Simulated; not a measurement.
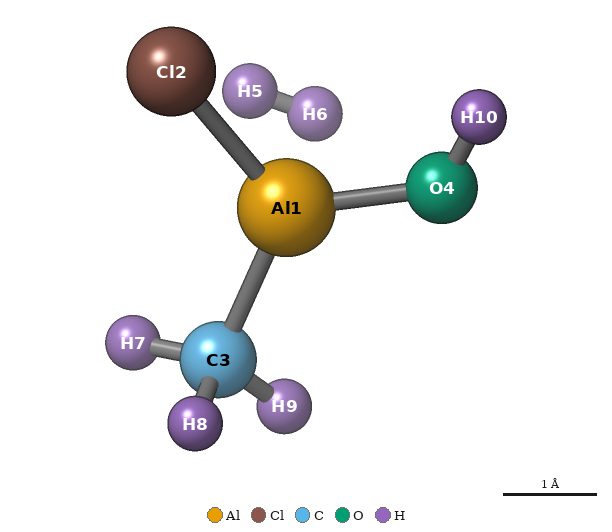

Orthographic view. Depth is shown by fading: the farther an atom, the more it takes the colour of the background. The geometry was computed by an optimisation with PBE0-D4/def2-TZVP.

Write the connection table.

Al1: Cl2, C3, O4
Cl2: Al1
C3: Al1, H7, H8, H9
O4: Al1, H10
H5: H6
H6: H5
H7: C3
H8: C3
H9: C3
H10: O4

Timing: the PBE0-D4/def2-TZVP run behind this (10 atoms in its input) took 61 s on 4 threads of Arm Neoverse V1. The host was shared, and the program was a development build.
